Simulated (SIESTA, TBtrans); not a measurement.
# 1 layer of Al in Ir(111), on the host's in-plane sites: electron transport, first of a series, part 3 of 3

Aim: the trend of the conductance over a series that starts from 1 layer of Al in Ir(111), on the host's in-plane sites. The current runs along the third cell vector; the first and last atoms are layers of the leads.

SIESTA 5.4.2 and TBtrans 5.4.2; PBE, numerical atomic orbitals (DZP), PseudoDojo norm-conserving files converted to PSML; Green functions with half-infinite leads (the session's first sound run).

So far, conductance (G₀): step 4 (transmission at zero bias, 15 atoms, case layers 1) 0.426; step 6 (2 layers of Al in Ir(111), on the host's in-plane sites, case …) 0.698; step 8 (3 layers of Al in Ir(111), on the host's in-plane sites, case …) 0.545.

**10. Transmission at zero bias, 18 atoms, case layers 4**

This step: PBE, numerical atomic orbitals (DZP), PseudoDojo norm-conserving files converted to PSML; Hamiltonian of the periodic cell between leads' self-energies (TBtrans 5.4.2).

Input file TBT.fdf:

```
TS.Voltage 0 eV
TBT.HS DEV.TSHS
%block TBT.k
  18 0 0 0.0
  0 18 0 0.0
  0 0 1 0.0
%endblock TBT.k
%block TBT.Contour.line
  from -1.02 eV to 1.02 eV
  delta 0.04 eV
  method mid-rule
%endblock TBT.Contour.line
TBT.T.Bulk true
TBT.DOS.Gf true
TBT.T.Eig 0
TBT.Elecs.Eta 0.0001 eV
%include DEV.fdf
```

On the command line:

```sh
$ OMP_NUM_THREADS=1 mpirun -n 4 tbtrans TBT.fdf > s3.tbt0.out
```

Log:

```text
[set-up: chosen lines alone; mixer, timer, moment and ruler lines and repeats of a warning are left out throughout]
                           *  WELCOME TO TBtrans  *
reinit: Reading from file TBT.fdf
reinit: System Label: DEV
tbt: Number of transport k-points = 164
tbt: Electronic temperature (reference)             =  300.0000 K
tbt: No applied bias
tbt:           >> Electrodes <<
tbt: >> Left
tbt:   Chemical shift                               =    0.000000 eV
tbt:   Electronic temperature                       =  300.000000 K
[...]
tbt:   Electronic temperature                       =  300.000000 K
tbt:   Electrode self-energy imaginary Eta          =  0.1000E-03 eV
ts:              >> TBtrans contour <<
 Left principal cell is perfect!
 Right principal cell is perfect!
Region (12): [A]-device
  [ 4 -- 15 ]
  [ 1 -- 3 ]
  [ 4 -- 5 ]
  [ 16 -- 18 ]
  [ 14 -- 15 ]
Region (5): [TRI] device region
tbt: [memory] sum of electrode and sparse: 10.103 MB
tbt: Estimated file size of DEV.TBT.nc: 10.253 MB
[...]
Currents (ensure entire Fermi function window):
Left -> Right, V [V] / I [A]:  0.00000     V /  0.00000     A
Left -> Right, V [V] / P [W]:  0.00000     V /  0.00000     W
```

Elapsed: 62 s, on 4 MPI ranks of Arm Neoverse V1, shared host; peak memory 0.23 GiB.

One spin. Transmission against energy, zero at the Fermi level:

```csv
energy (eV),transmission
-1.000,0.445
-0.840,0.460
-0.680,0.492
-0.520,0.534
-0.400,0.507
-0.320,0.652
-0.240,0.597
-0.160,0.633
-0.080,0.572
0.000,0.571
0.080,0.625
0.240,0.713
0.400,0.716
0.480,0.775
0.520,0.748
0.640,0.788
0.680,0.787
0.840,0.746
1.000,0.662
```

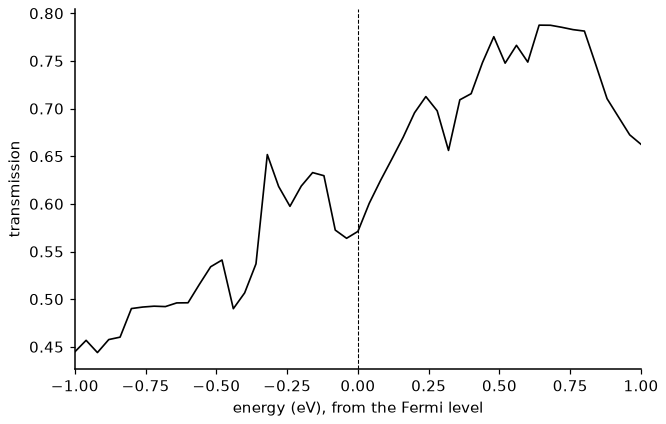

Transmission against energy.

The conductance is 0.583 G0, 37 % over that of the case layers 1. Per area that is a resistance of 0.00144 Ω µm², or 0.928 fΩ m² once the contact resistance of the lead's 1.650 channels (thermal mean) is taken off.

**11. The junction at zero bias, 18 atoms, case layers 5**

This step: PBE, numerical atomic orbitals (DZP), PseudoDojo norm-conserving files converted to PSML; periodic run of the junction (SIESTA 5.4.2).

System of this step: 5 layers of Al in Ir(111), on the host's in-plane sites. The cell holds 18 atoms: 13 Ir and 5 Al. Its edges and angles: a = 2.737 Å, b = 2.737 Å, c = 41.756 Å, α = 90.0°, β = 90.0°, γ = 60.0°. Regions: left electrode layer, 3 atoms (3 Ir); scattering region, 12 atoms (7 Ir and 5 Al); right electrode layer, 3 atoms (3 Ir). The structure's axis is c.

Changed here: layers 5.

Input file DEV.fdf:

```
SystemLabel DEV
NumberOfAtoms 18
NumberOfSpecies 2
%block ChemicalSpeciesLabel
  1 77 Ir
  2 13 Al
%endblock ChemicalSpeciesLabel
LatticeConstant 1.0 Ang
%block LatticeVectors
  2.736503 0.000000 0.000000
  1.368252 2.369881 0.000000
  0.000000 0.000000 41.756082
%endblock LatticeVectors
AtomicCoordinatesFormat Ang
%block AtomicCoordinatesAndAtomicSpecies
  0.000000 0.000000 1.117173 1
  1.368252 0.789960 3.351518 1
  2.736503 1.579921 5.585864 1
  0.000000 0.000000 7.820209 1
  1.368252 0.789960 10.054555 1
  2.736503 1.579921 12.288900 1
  0.000000 0.000000 14.677032 2
  1.368252 0.789960 17.218950 2
  2.736503 1.579921 19.760868 2
  0.000000 0.000000 22.302786 2
  1.368252 0.789960 24.844704 2
  2.736503 1.579921 27.232836 1
  0.000000 0.000000 29.467182 1
  1.368252 0.789960 31.701527 1
  2.736503 1.579921 33.935873 1
  0.000000 0.000000 36.170218 1
  1.368252 0.789960 38.404564 1
  2.736503 1.579921 40.638909 1
%endblock AtomicCoordinatesAndAtomicSpecies
XC.Functional GGA
XC.Authors PBE
PAO.BasisSize DZP
PAO.EnergyShift 0.01 Ry
PAO.SplitNorm 0.15
Mesh.Cutoff 300 Ry
ElectronicTemperature 300 K
Spin non-polarized
MaxSCFIterations 200
SCF.MustConverge true
SCF.DM.Tolerance 0.0001
SCF.H.Tolerance 0.001 eV
SCF.Mixer.Method Pulay
SCF.Mixer.Weight 0.05
SCF.Mixer.History 10
WriteMullikenPop 1
%block kgrid.MonkhorstPack
  10 0 0 0.0
  0 10 0 0.0
  0 0 2 0.0
%endblock kgrid.MonkhorstPack
%block TS.Elecs
  Left
  Right
%endblock TS.Elecs
%block TS.Elec.Left
  HS ELEC.TSHS
  DM-init bulk
  chemical-potential Left
  semi-inf-direction -A3
  electrode-position 1
  bulk true
  Eta 0.0001 eV
  Out-of-core true
  tbt.Out-of-core false
%endblock TS.Elec.Left
%block TS.Elec.Right
  HS ELEC.TSHS
  DM-init bulk
  chemical-potential Right
  semi-inf-direction +A3
  electrode-position end -1
  bulk true
  Eta 0.0001 eV
  Out-of-core true
  tbt.Out-of-core false
%endblock TS.Elec.Right
%block TS.ChemPots
  Left
  Right
%endblock TS.ChemPots
%block TS.ChemPot.Left
  mu V/2
  contour.eq
    begin
      C-Left
      T-Left
    end
%endblock TS.ChemPot.Left
%block TS.Contour.C-Left
  part circle
  from -120.0 eV + V/2 to -10 kT + V/2
  points 40
  method g-legendre
%endblock TS.Contour.C-Left
%block TS.Contour.T-Left
  part tail
  from prev to inf
  points 10
  method g-fermi
%endblock TS.Contour.T-Left
%block TS.ChemPot.Right
  mu -V/2
  contour.eq
    begin
      C-Right
      T-Right
    end
%endblock TS.ChemPot.Right
%block TS.Contour.C-Right
  part circle
  from -120.0 eV - V/2 to -10 kT - V/2
  points 40
  method g-legendre
%endblock TS.Contour.C-Right
%block TS.Contour.T-Right
  part tail
  from prev to inf
  points 10
  method g-fermi
%endblock TS.Contour.T-Right
TS.Elecs.Neglect.Principal true
TS.Contours.Eq.Pole 2.5 eV
%block TS.Contours.nEq
  neq
%endblock TS.Contours.nEq
%block TS.Contour.nEq.neq
  part line
  from -|V|/2 - 5 kT to |V|/2 + 5 kT
  delta 0.02 eV
  method mid-rule
%endblock TS.Contour.nEq.neq
Diag.ParallelOverK true
SaveElectrostaticPotential true
DM.UseSaveDM true
SolutionMethod diagon
TS.HS.Save true
```

On the command line:

```sh
$ OMP_NUM_THREADS=1 mpirun -n 4 siesta DEV.fdf > s4.scf0.out
```

Log:

```text
[...]
initatomlists: Number of atoms, orbitals, and projectors:     18   312   506
siesta: k-grid: Number of k-points = 116
Attempting to read DM from file... Failed...
InitMesh: MESH = 30 x 30 x 450 = 405000
[...]
iscf     Eharris(eV)        E_KS(eV)     FreeEng(eV)     dDmax    Ef(eV) dHmax(eV)
[...]
scf:   38   -41037.260729   -41037.260731   -41037.288378  0.000031 -2.368321  0.001268
   scf:   39   -41037.260732   -41037.260732   -41037.288378  0.000015 -2.368316  0.001248
   scf:   40   -41037.260731   -41037.260731   -41037.288378  0.000021 -2.368366  0.001037
   scf:   41   -41037.260734   -41037.260733   -41037.288378  0.000032 -2.368419  0.000930
[...]
SCF Convergence by DM+H criterion
max |DM_out - DM_in|         :     0.0000323383
max |H_out - H_in|      (eV) :     0.0009303714
SCF cycle converged after 41 iterations
siesta:         Total =  -41037.260733
siesta:         Fermi =      -2.368419
Job completed
```

It took 3.7 min on 4 MPI ranks; peak memory 1.2 GiB.

Counted from each run's Fermi level, the end layer's on-site energies lie 0.018 eV from those of the bulk electrode, a small step on average. The largest force on an atom between the electrode layers is 1.4 eV/Å, so this geometry lies well off its minimum at this level.

**12. Transmission at zero bias, 18 atoms, case layers 5**

This step: PBE, numerical atomic orbitals (DZP), PseudoDojo norm-conserving files converted to PSML; Hamiltonian of the periodic cell between leads' self-energies (TBtrans 5.4.2).

TBT.fdf is that of step 10.

On the command line:

```sh
$ OMP_NUM_THREADS=1 mpirun -n 4 tbtrans TBT.fdf > s4.tbt0.out
```

Log:

```text
[set-up: chosen lines alone; mixer, timer, moment and ruler lines and repeats of a warning are left out throughout]
                           *  WELCOME TO TBtrans  *
reinit: Reading from file TBT.fdf
reinit: System Label: DEV
tbt: Number of transport k-points = 164
tbt: Electronic temperature (reference)             =  300.0000 K
tbt: No applied bias
tbt:           >> Electrodes <<
tbt: >> Left
tbt:   Chemical shift                               =    0.000000 eV
tbt:   Electronic temperature                       =  300.000000 K
[...]
tbt:   Electronic temperature                       =  300.000000 K
tbt:   Electrode self-energy imaginary Eta          =  0.1000E-03 eV
ts:              >> TBtrans contour <<
 Left principal cell is perfect!
 Right principal cell is perfect!
Region (12): [A]-device
  [ 4 -- 15 ]
  [ 1 -- 3 ]
  [ 4 -- 5 ]
  [ 16 -- 18 ]
  [ 14 -- 15 ]
Region (5): [TRI] device region
tbt: [memory] sum of electrode and sparse: 10.191 MB
tbt: Estimated file size of DEV.TBT.nc: 10.061 MB
[...]
Currents (ensure entire Fermi function window):
Left -> Right, V [V] / I [A]:  0.00000     V /  0.00000     A
Left -> Right, V [V] / P [W]:  0.00000     V /  0.00000     W
```

Elapsed: 62 s, on 4 MPI ranks; peak memory 0.25 GiB.

One spin. Table of transmission by energy, zero at the Fermi level:

```csv
energy (eV),transmission
-1.000,0.502
-0.840,0.576
-0.760,0.668
-0.680,0.628
-0.520,0.584
-0.400,0.567
-0.280,0.622
-0.240,0.611
-0.080,0.571
0.000,0.571
0.080,0.661
0.200,0.726
0.240,0.708
0.400,0.736
0.440,0.739
0.520,0.677
0.680,0.729
0.760,0.733
0.840,0.705
1.000,0.610
```

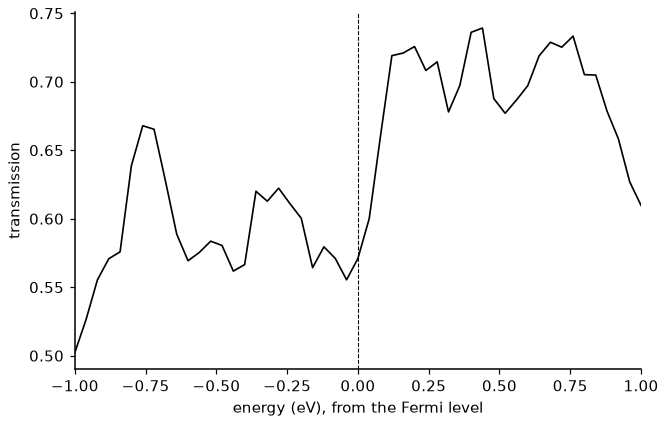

Transmission against energy.

The conductance is 0.584 G0, 37 % over that of the case layers 1. Per area that is a resistance of 0.00143 Ω µm², or 0.926 fΩ m² once the contact resistance of the lead's 1.650 channels (thermal mean) is taken off.

**13. Self-consistent junction, 0 V, 18 atoms, case layers 6**

This step: PBE, numerical atomic orbitals (DZP), PseudoDojo norm-conserving files converted to PSML; periodic run of the junction (SIESTA 5.4.2).

System of this step: 6 layers of Al in Ir(111), on the host's in-plane sites. The cell holds 18 atoms: 12 Ir and 6 Al. Its edges and angles: a = 2.737 Å, b = 2.737 Å, c = 42.064 Å, α = 90.0°, β = 90.0°, γ = 60.0°. Regions: left electrode layer, 3 atoms (3 Ir); scattering region, 12 atoms (6 Ir and 6 Al); right electrode layer, 3 atoms (3 Ir). The structure's axis is c.

Changed here: layers 6.

Edit DEV.fdf of step 11 so:

```diff
@@ -11,3 +11,3 @@
   1.368252 2.369881 0.000000
-  0.000000 0.000000 41.756082
+  0.000000 0.000000 42.063655
 %endblock LatticeVectors
@@ -26,9 +26,9 @@
   1.368252 0.789960 24.844704 2
-  2.736503 1.579921 27.232836 1
-  0.000000 0.000000 29.467182 1
-  1.368252 0.789960 31.701527 1
-  2.736503 1.579921 33.935873 1
-  0.000000 0.000000 36.170218 1
-  1.368252 0.789960 38.404564 1
-  2.736503 1.579921 40.638909 1
+  2.736503 1.579921 27.386622 2
+  0.000000 0.000000 29.774754 1
+  1.368252 0.789960 32.009100 1
+  2.736503 1.579921 34.243445 1
+  0.000000 0.000000 36.477791 1
+  1.368252 0.789960 38.712136 1
+  2.736503 1.579921 40.946482 1
 %endblock AtomicCoordinatesAndAtomicSpecies
```

On the command line:

```sh
$ OMP_NUM_THREADS=1 mpirun -n 4 siesta DEV.fdf > s5.scf0.out
```

Log:

```text
[...]
initatomlists: Number of atoms, orbitals, and projectors:     18   306   492
siesta: k-grid: Number of k-points = 116
Attempting to read DM from file... Failed...
InitMesh: MESH = 30 x 30 x 450 = 405000
[...]
iscf     Eharris(eV)        E_KS(eV)     FreeEng(eV)     dDmax    Ef(eV) dHmax(eV)
[...]
scf:   37   -37967.747901   -37967.747905   -37967.776906  0.000062 -2.581649  0.002482
   scf:   38   -37967.747913   -37967.747909   -37967.776906  0.000074 -2.581747  0.001691
   scf:   39   -37967.747886   -37967.747898   -37967.776907  0.000152 -2.581944  0.001290
   scf:   40   -37967.747903   -37967.747901   -37967.776907  0.000030 -2.581962  0.000934
[...]
SCF Convergence by DM+H criterion
max |DM_out - DM_in|         :     0.0000299290
max |H_out - H_in|      (eV) :     0.0009342601
SCF cycle converged after 40 iterations
siesta:         Total =  -37967.747901
siesta:         Fermi =      -2.581962
Job completed
```

Elapsed: 3.7 min, on 4 MPI ranks; peak memory 1.2 GiB.

Counted from each run's Fermi level, the end layer's on-site energies lie 0.018 eV from those of the bulk electrode, a small step on average. The largest force on an atom between the electrode layers is 1.4 eV/Å, so this geometry lies well off its minimum at this level.

**14. Transmission at zero bias, 18 atoms, case layers 6**

This step: PBE, numerical atomic orbitals (DZP), PseudoDojo norm-conserving files converted to PSML; Hamiltonian of the periodic cell between leads' self-energies (TBtrans 5.4.2).

TBT.fdf is that of step 12.

On the command line:

```sh
$ OMP_NUM_THREADS=1 mpirun -n 4 tbtrans TBT.fdf > s5.tbt0.out
```

Log:

```text
[set-up: chosen lines alone; mixer, timer, moment and ruler lines and repeats of a warning are left out throughout]
                           *  WELCOME TO TBtrans  *
reinit: Reading from file TBT.fdf
reinit: System Label: DEV
tbt: Number of transport k-points = 164
tbt: Electronic temperature (reference)             =  300.0000 K
tbt: No applied bias
tbt:           >> Electrodes <<
tbt: >> Left
tbt:   Chemical shift                               =    0.000000 eV
tbt:   Electronic temperature                       =  300.000000 K
[...]
tbt:   Electronic temperature                       =  300.000000 K
tbt:   Electrode self-energy imaginary Eta          =  0.1000E-03 eV
ts:              >> TBtrans contour <<
 Left principal cell is perfect!
 Right principal cell is perfect!
Region (12): [A]-device
  [ 4 -- 15 ]
  [ 1 -- 3 ]
  [ 4 -- 5 ]
  [ 16 -- 18 ]
  [ 14 -- 15 ]
Region (5): [TRI] device region
tbt: [memory] sum of electrode and sparse: 10.278 MB
tbt: Estimated file size of DEV.TBT.nc: 9.870 MB
[...]
Currents (ensure entire Fermi function window):
Left -> Right, V [V] / I [A]:  0.00000     V /  0.00000     A
Left -> Right, V [V] / P [W]:  0.00000     V /  0.00000     W
```

It took 61 s on 4 MPI ranks; peak memory 0.27 GiB.

One spin. Transmission against energy, zero at the Fermi level:

```csv
energy (eV),transmission
-1.000,0.524
-0.880,0.553
-0.760,0.485
-0.640,0.451
-0.520,0.554
-0.400,0.538
-0.280,0.592
-0.240,0.652
-0.160,0.535
-0.040,0.527
0.000,0.555
0.040,0.551
0.160,0.551
0.280,0.616
0.400,0.689
0.520,0.731
0.640,0.839
0.760,0.737
0.880,0.721
1.000,0.639
```

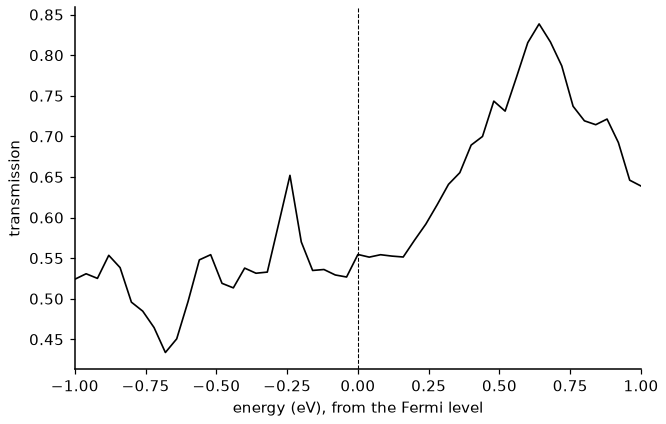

Transmission against energy.

The conductance is 0.545 G0, 28 % over that of the case layers 1. Per area that is a resistance of 0.00154 Ω µm², or 1.03 fΩ m² once the contact resistance of the lead's 1.650 channels (thermal mean) is taken off.

**15. Side by side**

Results by setting:

```csv
case,conductance (G₀)
layers 1,0.4258
layers 2,0.6982
layers 3,0.5452
layers 4,0.5833
layers 5,0.5840
layers 6,0.5451
```

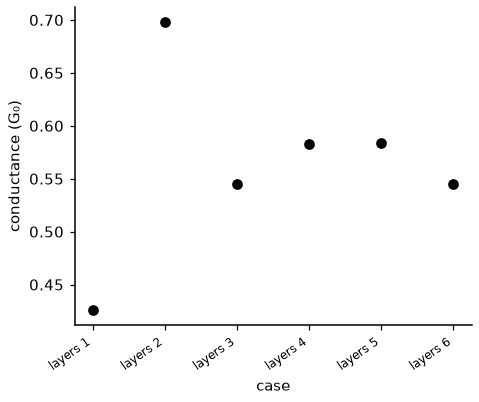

The series as plots.

The runs together. Table of transmission by energy, zero at the Fermi level:

```csv
energy (eV),layers 1,layers 2,layers 3,layers 4,layers 5,layers 6
-1.000,0.508,0.513,0.496,0.445,0.502,0.524
-0.800,0.474,0.558,0.611,0.490,0.639,0.496
-0.600,0.451,0.596,0.565,0.496,0.569,0.496
-0.400,0.411,0.630,0.488,0.507,0.567,0.538
-0.320,0.422,0.656,0.515,0.652,0.613,0.533
-0.200,0.461,0.663,0.498,0.619,0.600,0.570
0.000,0.421,0.704,0.542,0.571,0.571,0.555
0.200,0.528,0.732,0.623,0.696,0.726,0.572
0.280,0.552,0.723,0.605,0.698,0.715,0.616
0.400,0.590,0.817,0.669,0.716,0.736,0.689
0.440,0.636,0.822,0.700,0.748,0.739,0.700
0.600,0.657,0.800,0.750,0.749,0.697,0.815
0.640,0.715,0.788,0.767,0.788,0.719,0.839
0.800,0.716,0.725,0.623,0.781,0.705,0.719
0.880,0.785,0.792,0.589,0.710,0.679,0.721
1.000,0.795,0.658,0.555,0.662,0.610,0.639
```

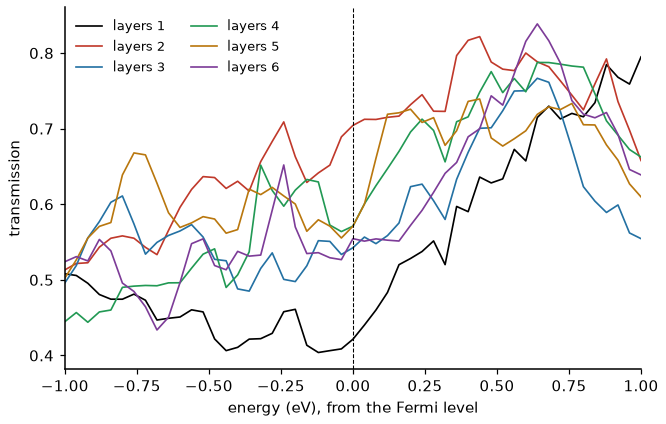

Transmission against energy.

**16. The series**

This step: conductance over a series of junctions (SIESTA post-processed).

The members are gathered to read the trend.

Table of conductance by layers:

```csv
layers,"conductance (G0 = 2e²/h, a cell)"
1.00,0.426
2.00,0.698
3.00,0.545
4.00,0.583
5.00,0.584
6.00,0.545
```

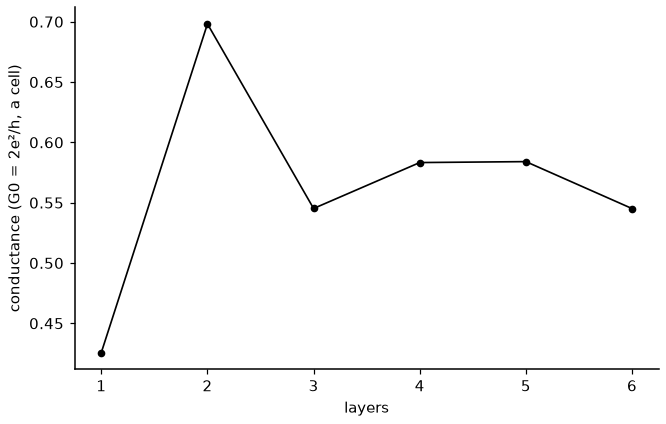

Conductance against layers.

**17. Summary of results**

* conductance, layers 1: 0.426 G₀
* conductance, layers 6: 0.545 G₀

**Reading.** The conductance goes from 0.426 to 0.545 G0 as the number of layers goes from 1 to 6, not monotonically: its largest value, 0.698 G0, lies at 2 and its least, 0.426 G0, at 1. In the case layers 1 the junction passes 26 % of what the lead's channels allow. The geometry stands as built, unrelaxed; at zero bias the first case bears forces up to 1.8 eV/Å on atoms away from the electrode layers. In the case layers 5 T(E) doesn't run one way near the Fermi level; it lies from 0.56 to 0.66 within 0.08 eV. The transverse mesh and the energy step were not refined, so the conductance is not shown to be converged. The film keeps the host's in-plane lattice and layer stacking, a strained phase that need not be stable. Spin-orbit coupling is left out. Of the session's 22 records, 8 are not shown: repeated electrode runs and relaxations, cycles of the same form as earlier ones, some side tests of settings, or summaries that rest on unsound runs.

[Logs are printed without paths, hosts, clocks, repeated set-up lines and the standing remarks that a program may print on its own settings, such as how far it seeks lower states.]

[Hosts, paths, dates, database ids (printed as entryN), source tags and the programs' standing remarks are cut or masked in the printed files.]

[The hand estimate by Mott's formula is printed only where it lies within 25 % of the full integral.]
